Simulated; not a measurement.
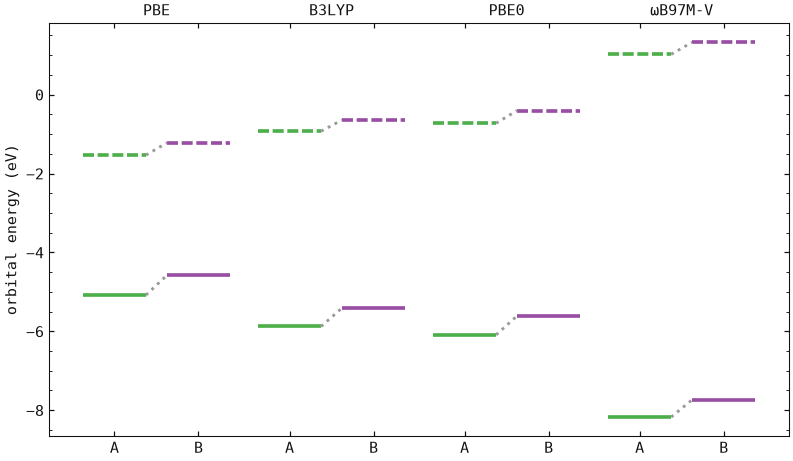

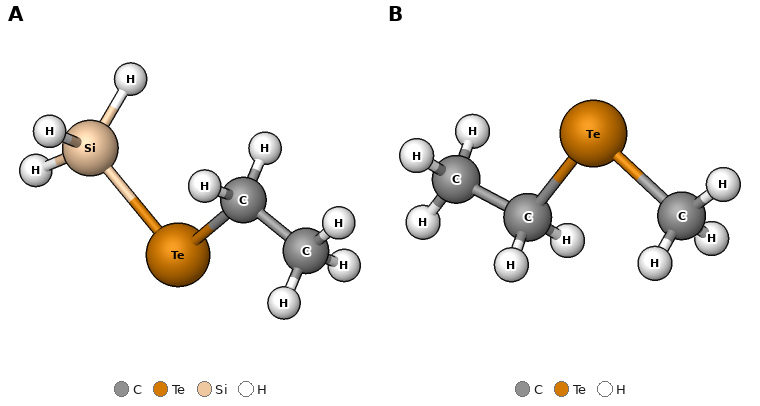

One change: A, C₂H₈SiTe (SMILES CC[Te][SiH3]), becomes B, C₃H₈Te (SMILES CC[Te]C). SiH₃ on Te is replaced by CH₃. HOMO (solid) and LUMO (dashed) computed in def2-TZVPP at PBE0-D4/def2-TZVP geometries, both minima by their frequencies, gas phase. Empty levels above zero depend strongly on the basis.

Question: What does the change do to HOMO and LUMO?

Answer: PBE: the HOMO rises by 0.50 eV, the LUMO rises by 0.31 eV, and the separation goes from 3.55 to 3.36 eV. B3LYP: the HOMO rises by 0.47 eV, the LUMO rises by 0.29 eV, and the separation goes from 4.95 to 4.77 eV. PBE0: the HOMO rises by 0.48 eV, the LUMO rises by 0.32 eV, and the separation goes from 5.37 to 5.21 eV. ωB97M-V: the HOMO rises by 0.44 eV, the LUMO rises by 0.31 eV, and the separation goes from 9.20 to 9.06 eV.

Question: Do the functionals agree on the effect?

Answer: They agree on the direction for both levels; the HOMO shift lies between 0.44 and 0.50 eV and the LUMO shift between 0.29 and 0.32 eV, while the separations themselves differ by up to 5.7 eV between functionals.

Note: core potentials past krypton; spin-orbit coupling is left out, and with Te it can shift these values; one conformer of each flexible molecule.
